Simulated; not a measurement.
# Bands of 1T-MgF₂ monolayer along high-symmetry lines in an electric field

1T-MgF₂ monolayer; a = 3.095 Å in the plane. Calculated with the PBE functional (a plane-wave cutoff of 420 eV and 18 × 18 × 1 k-points). The field stands at right angles to the layer. Each panel has its zero at its own valence-band top.

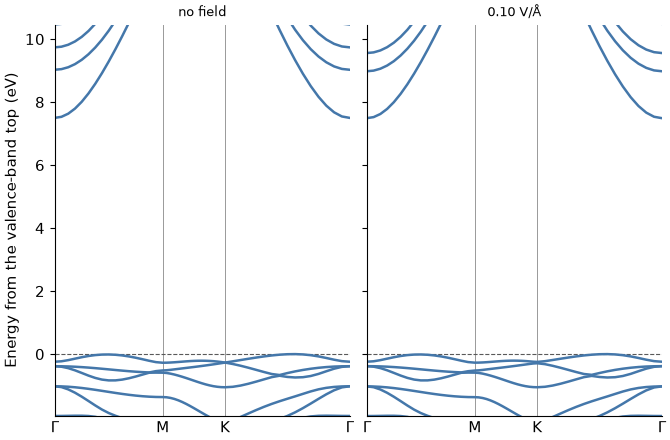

| field | gap on the path (eV) | smallest vertical gap (eV) | valence top | conduction bottom |
| --- | --- | --- | --- | --- |
| no field | 7.50 | 7.74 | between Γ and K (about 44 % of the way from Γ) | Γ |
| 0.10 V/Å | 7.49 | 7.73 | between Γ and K (about 44 % of the way from Γ) | Γ |

The gap on this path changes by less than 0.01 eV. Gaps from PBE tend to fall short of measured ones, often by a third or more.

Run times and hardware (PBE-D3(BJ), MgF2, 3 atoms, k-mesh 18×18×1, cutoff 420 eV), all on 2 threads of AMD EPYC 9R45 (Zen 5), shared host:

| run | wall time |
| --- | --- |
| SCF, bands and DOS | 2.7 s |
| SCF and bands | 2.9 s |
